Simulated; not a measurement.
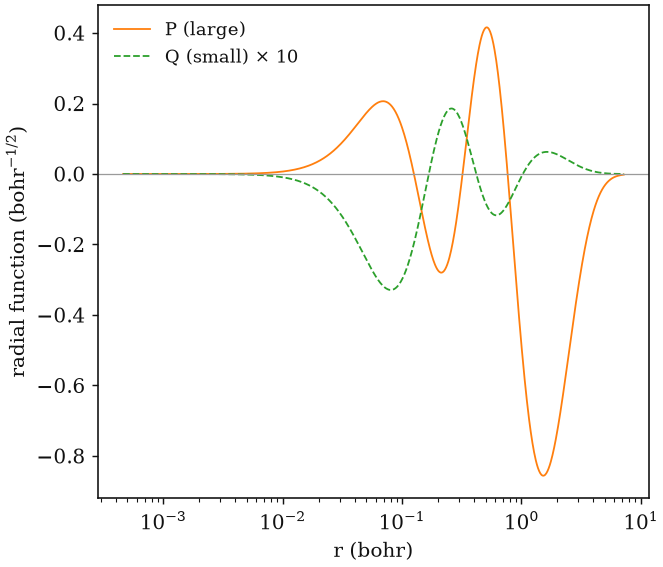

System: the meitnerium ion Mt³⁺, configuration [Rn] 5f14 6d5 7s1 (open shells shared over both j by 2j + 1). The calculation used the in-house radial solver at this level: Dirac Kohn-Sham, LDA (Slater exchange, Perdew-Wang correlation), spin-unpolarised, spherical densities, finite nucleus.

The plot shows the large and small radial components of the 6d5/2 spinor.

Question: Read the plot.

Answer: The spinor has κ = −3: the large component has l = 2 and 3 radial nodes (r = 0.126, 0.321 and 0.766 bohr), the small one has l = 3. The small component carries 0.020 % of the norm; ⟨r⟩ = 1.79 bohr and the eigenvalue is −34.9 eV.

Timing: the run behind this took 0.22 s of wall time on one thread (processor not recorded).
